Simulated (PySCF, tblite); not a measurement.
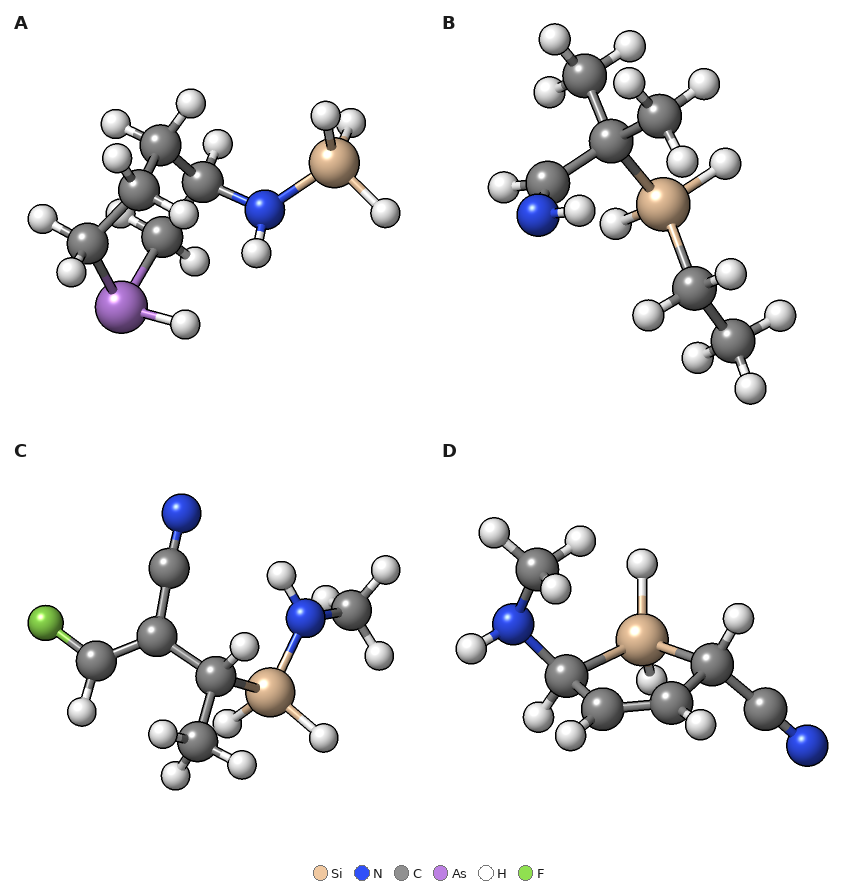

(Drawn from a calculation with PySCF and tblite.)

```xyz
23
charge 0, multiplicity 1
C     3.1794   -0.8579   -0.3481
C     1.6788   -0.9915   -0.1177
Si    0.8018    0.6928   -0.1364
C    -1.1033    0.4761    0.0825
C    -1.4184   -0.1771    1.4282
C    -1.7732    1.8482    0.0073
C    -1.5645   -0.3591   -1.0674
N    -1.8354   -1.5847   -1.1203
H     3.3792   -0.3918   -1.3094
H     3.6637   -1.8326   -0.3336
H     3.6314   -0.2404    0.4243
H     1.5168   -1.4974    0.8361
H     1.2554   -1.6399   -0.8876
H     1.0458    1.3812   -1.4095
H     1.2738    1.5350    0.9716
H    -1.1070    0.4732    2.2429
H    -0.9015   -1.1285    1.5435
H    -2.4905   -0.3555    1.5253
H    -2.8530    1.7522    0.1216
H    -1.4048    2.4993    0.7972
H    -1.5728    2.3276   -0.9482
H    -1.6536    0.1797   -2.0090
H    -1.7531   -2.0820   -0.2346
```

Which panel shows the molecule in this file?

Answer. B. The file holds C6H15NSi, `[H]/N=C\C(C)(C)[SiH2]CC`.

Wall-clock times: PySCF (23 atoms), 51 s, on one thread. The times give a sense of scale. The hosts were shared with other jobs, which can slow a run.
